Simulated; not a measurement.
# Si2 (triplet): trial inputs and their diagnosis

3 inputs are run for Si2 (triplet) as typed; the log has to tell whether the result can be used and what must change.

The runs use an electronic-structure code, Gaussian basis; the settings change from run to run.

15 further runs of the same task are left out: 2 that didn't finish, 13 set aside as unsound or not needed.

### 1 The geometry

The geometry is a PBE0/def2-TZVP stationary point (not a proven minimum).

2 atoms, charge 0, spin multiplicity 3.

Atoms are counted from 1 here; the program's logs count them from 0.

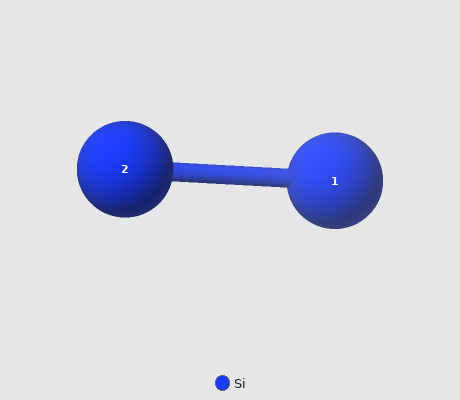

The structure; silicon blue; atoms are numbered from 1 in the order of the file.

### 2 Try 1

in.yaml reads:

```yaml
crystal:
  periodic: [false, false, false]
  atoms:
    - {symbol: Si, position_ang: [0.000000, 0.000000, 0.000000]}
    - {symbol: Si, position_ang: [0.000000, 0.000000, 2.254714]}
basis:
  gaussian: {orbitals: cc-pVDZ}
correlation: {method: fic_mrcisd_q, electrons: all, active_space: {window: {electrons: 4, orbitals: 4}}}
accuracy: high
magnetization: {spin_polarized: true, initial_magnetization: 2}
```

Started as:

```
> dft run in.yaml --threads 1 --pin off --events-out ev --progress --plain --max-ram 2393MiB
```

Log:

```text
Error: invalid value for `correlation.active_space`: it starts from restricted Hartree–Fock orbitals; set hamiltonian.xc: hf without magnetization.spin_polarized
```

Run time: 0.03 s. Hardware: 1 thread of Arm Neoverse V2, shared host.

What is wrong: The run was refused. An active space is asked on unrestricted orbitals. Fix: drop spin_polarized: true.

### 3 Try 2

in.yaml reads:

```yaml
crystal:
  periodic: [false, false, false]
  atoms:
    - {symbol: Si, position_ang: [0.000000, 0.000000, 0.000000]}
    - {symbol: Si, position_ang: [0.000000, 0.000000, 2.254714]}
basis:
  gaussian: {orbitals: cc-pVTZ}
magnetization: {spin_polarized: false, initial_magnetization: 2}
correlation: {method: sc_nevpt2, electrons: outside_noble_gas, active_space: {window: {electrons: 4, orbitals: 4}, places: [1, 2]}}
accuracy: high
```

Launched as before.

Log:

```text
Error: invalid value for `correlation.active_space`: name one of window, places and ras
```

Run time: 0.03 s. Hardware: 1 thread of Arm Neoverse V2, shared host.

Diagnosis: The run was refused. The active space is defined twice. To mend it, keep one definition.

### 4 Try 3

in.yaml reads:

```yaml
crystal:
  periodic: [false, false, false]
  atoms:
    - {symbol: Si, position_ang: [0.000000, 0.000000, 0.000000]}
    - {symbol: Si, position_ang: [0.000000, 0.000000, 2.254714]}
basis:
  gaussian: {orbitals: STO-3G}
magnetization: {spin_polarized: false, initial_magnetization: 2}
correlation: {method: CCSDT(Q), electrons: outside_noble_gas}
```

The command is unchanged.

Log:

```text
Error: YAML parse error: error: line 9 column 23: unknown variant `CCSDT(Q)`, expected one of mp2, rpa, ccsd, ccsd_t, bccd, bccd_t, ccsdt, ccsdt_q, ccsdt_q_b, ccsdtq, fci, sc_nevpt2, fic_nevpt4_sd, fic_mrcisd_q, fic_mrcisd_q_relaxed
 --> <input>:9:23
  |
7 |   gaussian: {orbitals: STO-3G}
8 | magnetization: {spin_polarized: false, initial_magnetization: 2}
9 | correlation: {method: CCSDT(Q), electrons: outside_noble_gas}
  |                       ^ unknown variant `CCSDT(Q)`, expected one of mp2, rpa, ccsd, ccsd_t, bccd, bccd_t, ccsdt, ccsdt_q, ccsdt_q_b, ccsdtq, fci, sc_nevpt2, fic_nevpt4_sd, fic_mrcisd_q, fic_mrcisd_q_relaxed
```

Wall time 0.03 s (1 thread of Arm Neoverse V2, shared host).

**Diagnosis.** The run was refused. The method's name isn't one that the program knows. Fix: name one from the list in the message.

### 5 Summary

```csv
try,level,ended,cause,time
1,"MRCISD+Q(4,4)/cc-pVDZ",refused,an active space is asked on unrestricted orbitals,0.03 s
2,"NEVPT2(4,4)/cc-pVTZ",refused,the active space is defined twice,0.03 s
3,'CCSDT(Q)'/STO-3G,refused,the method's name isn't one that the program knows,0.03 s
```

3 refused.
